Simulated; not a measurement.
**C2H3BK (charge +1): density, localisation and related maps**

```yaml
atoms:
  - { symbol: C, position_ang: [1.7741, -0.4211, -0.4057] }
  - { symbol: C, position_ang: [1.9871, 0.6048, 0.4696] }
  - { symbol: B, position_ang: [1.7926, 0.9381, -0.9729] }
  - { symbol: K, position_ang: [2.1674, 3.8238, 0.0196] }
  - { symbol: H, position_ang: [1.6902, -1.5163, -0.3999] }
  - { symbol: H, position_ang: [1.7116, 1.7123, -1.8955] }
  - { symbol: H, position_ang: [2.1606, 0.7070, 1.5538] }
```

Geometry: PBE-D3(BJ)/def2-SVP.

Method: isolated molecule in a Gaussian basis; Kohn-Sham density functional theory, functional PBE0.

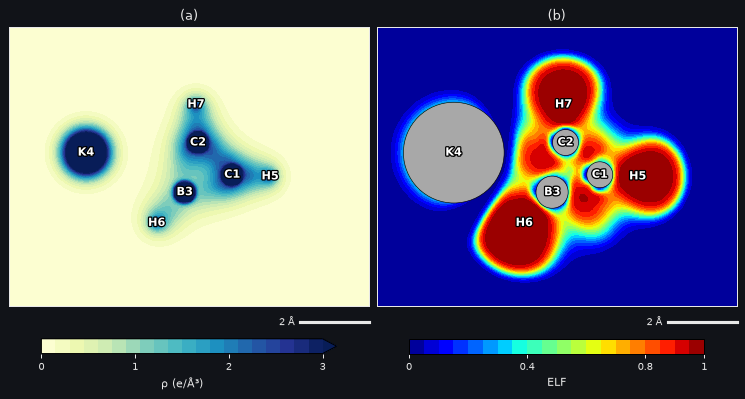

Figure 1. (a) electron density; (b) ELF on the molecular plane. Grey discs cover the atomic cores in the ELF map.

What does the map show?

Answer. The plane passes through C, B, K and H nuclei.
C–C (1.37 Å): ρ at the midpoint is about 2.1 e/Å³; the ELF peaks at about 0.85 between the atoms (localised, covalent bonding).
C–B (1.47 Å): ρ at the midpoint is about 1.5 e/Å³; the ELF peaks at about 0.85 between the atoms: a covalent bond.
K–B (3.07 Å): ρ at the midpoint is about 0.07 e/Å³; the ELF peaks at about 0.65 in the valence shell of B, 0.8 Å from its nucleus, and is about 0.05 at the midpoint.
C–K (3.26 Å): ρ at the midpoint is about 0.07 e/Å³; the ELF is about 0.05 at the midpoint.
C–H (1.10 Å): the density is about 2 e/Å³ at the midpoint; the ELF climbs to about 1 towards the hydrogen, as it does in any bond to H: an ordinary covalent bond to hydrogen.

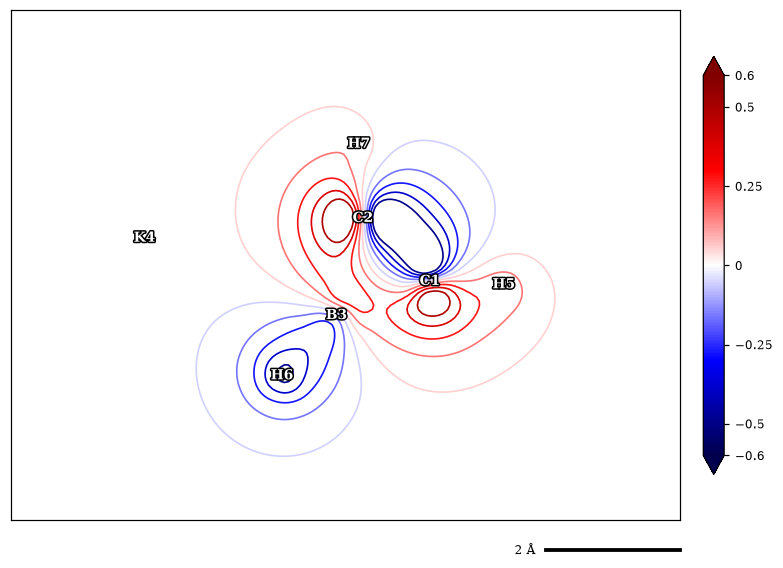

Figure 2. The HOMO−1 on the molecular plane (values in Å⁻³ᐟ²; the overall sign is arbitrary).

Where does this orbital lie, and at what energy?

Answer. It lies mainly on C2 (about 35 %), C1 (about 30 %), B3 (about 15 %) and H6 (about 10 %); it is symmetric in the molecular plane (an in-plane orbital: σ, lone-pair or in-plane π type). Its energy is −13.26 eV.

Cost: the run behind this (7 atoms in its input) took 17 s of wall time on one thread of AMD EPYC (Zen 3). The command was `dft run input.yaml --threads 1 --pin off --max-ram 2610MiB --events-out events.jsonl --progress --plain --runs-dir runs`. The host was shared, so the time is rough. The program was a development build.
